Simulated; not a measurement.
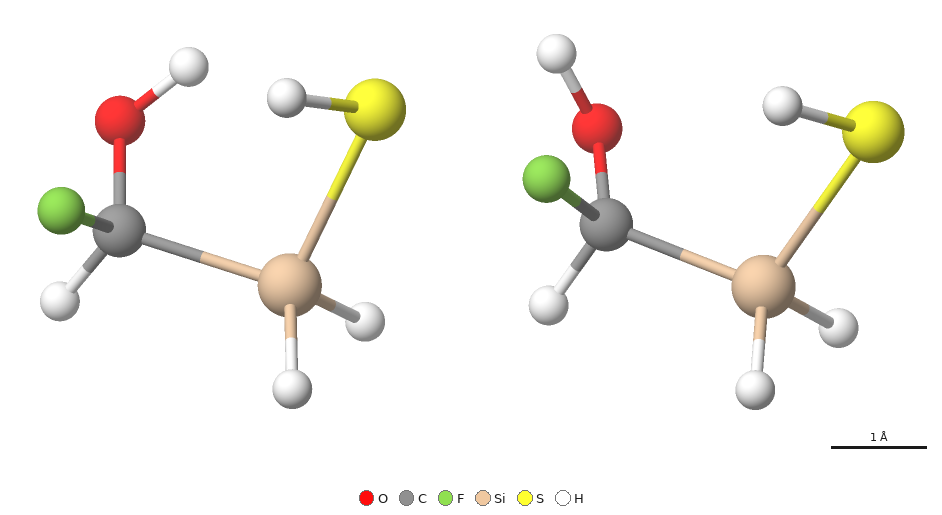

Two geometries of CH5FOSSi (coarse preliminary run), drawn at one scale. One is the start of a relaxation, the other its converged end. Style: ball-and-stick. Shown from a free direction.

Level of theory: RKS PBE-D4/def2-SVP. Set-up: force threshold 0.03 eV/Å; at most 200 steps.

### Which of the two is the end point?

The left one is the relaxed one. The start comes from a force field. After 11 accepted moves (12 points after the start) the energy has fallen by 16.6 kcal/mol. Largest force component: 2.5 eV/Å at the start, 0.011 eV/Å at the end. The line search rejected the trial step at point 8 of the run, counted from 0. The largest move after the best rigid fit is that of an H atom, 1.10 Å. Largest moves by element: H 1.10 Å, S 0.46 Å, F 0.43 Å, O 0.26 Å, C 0.19 Å, Si 0.06 Å. Some distances before and after: C–Si 1.861 → 1.932 Å, C–F 1.363 → 1.422 Å, H–O 1.042 → 0.988 Å, H–Si 1.456 → 1.501 Å. Among the angles between lasting bonds that change: O–C–Si 121.3° → 111.5°, C–Si–S 109.2° → 101.6°, Si–C–H 108.6° → 115.5°. Among other motions, groups turn about C–O by about 75°. Cost: 14 s on 4 threads of Arm Neoverse V2, with other jobs on the host.
